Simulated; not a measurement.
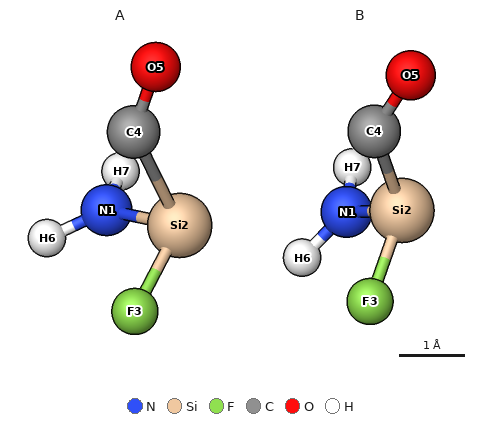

Two geometries of CH2FNOSi, drawn at one scale. One is the start of a relaxation, the other its converged end. Style: ball-and-stick. Shown from a free direction.

Level of theory: RKS PBE/def2-SVPD. Set-up: no spin polarisation; force threshold 0.015 eV/Å; at most 40 steps.

Which of the two is the end point?

Answer. Structure A is the relaxed one. The run was meant to prepare an end point of a later path (torsion) calculation, from a guessed geometry; whether the relaxed structure still is that end point isn't judged here. Over 9 accepted moves (10 points after the start) the energy falls by 43.6 kJ/mol. Largest force component: 2.1 eV/Å at the start, 0.011 eV/Å at the end. The line search rejected the trial step at point 5 of the run, counted from 0. H6 moves most after the best rigid fit: 0.42 Å. Largest moves by element: H 0.42 Å, Si 0.38 Å, O 0.28 Å, F 0.17 Å, N 0.04 Å, C 0.02 Å. Near-neighbour distances that change, for instance: Si2–C4 1.870 → 2.198 Å, Si2–F3 1.622 → 1.681 Å, N1–Si2 1.698 → 1.743 Å, N1–H7 1.003 → 1.020 Å. Among the angles between lasting bonds that change: N1–Si2–C4 120.9° → 102.0°, F3–Si2–C4 102.7° → 94.8°, Si2–N1–H6 122.0° → 125.4°.

Cost: the PBE/def2-SVPD relaxation behind this (7 atoms in its input) took 9.1 s (wall time) on 2 threads of AMD EPYC 9R45 (Zen 5), with a peak memory of 0.2 GiB. Command: `dft run input.yaml --threads 2 --pin off --max-ram 3072MiB --backend cpu --events-out ev --progress --plain --runs-dir out`. The host was shared with other jobs. The program was a development build.
